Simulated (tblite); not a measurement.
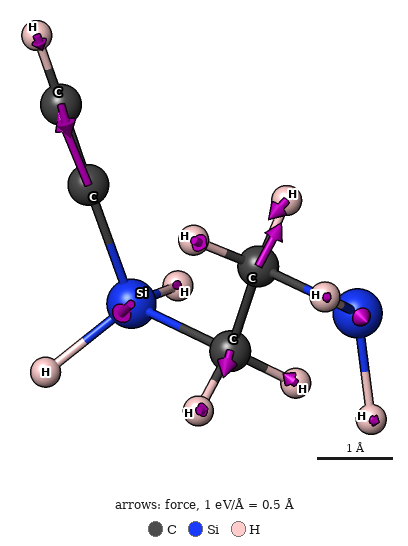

Starting geometry of C4H9Si2 (multiplicity 2) with the computed forces as purple arrows. A ball-and-stick model, seen from a free direction.

Level of theory: GFN2-xTB geometry optimisation, gas phase in tblite. 

Q: What follows when this structure is relaxed?

A: It isn't relaxed: the largest force vector, on a C atom, is 2.21 eV/Å. The final displacements have little in common with the starting forces (cosine between the two patterns 0.11). An H atom moves most after the best rigid fit: 0.91 Å. Largest moves by element: H 0.91 Å, C 0.49 Å, Si 0.21 Å. Near-neighbour distances that change, for instance: C–Si 1.863 → 1.906 Å, C–H 1.118 → 1.092 Å, C–C 1.507 → 1.533 Å, C–Si 1.826 → 1.851 Å. Among the angles between lasting bonds that change: C–Si–H 106.9° → 112.7°, Si–C–C 107.3° → 112.4°, C–Si–H 108.7° → 113.3°. Among other motions, groups turn about C–Si by about 65°, C–Si by about 45°. After 117 geometry steps the energy has fallen by 8.09 kcal/mol.

Time and hardware: the GFN2-xTB geometry optimisation behind this (15 atoms in its input) took 0.62 s of wall time on one thread of Arm Neoverse V2, with a peak memory of 0.18 GiB. The host was shared with other jobs.
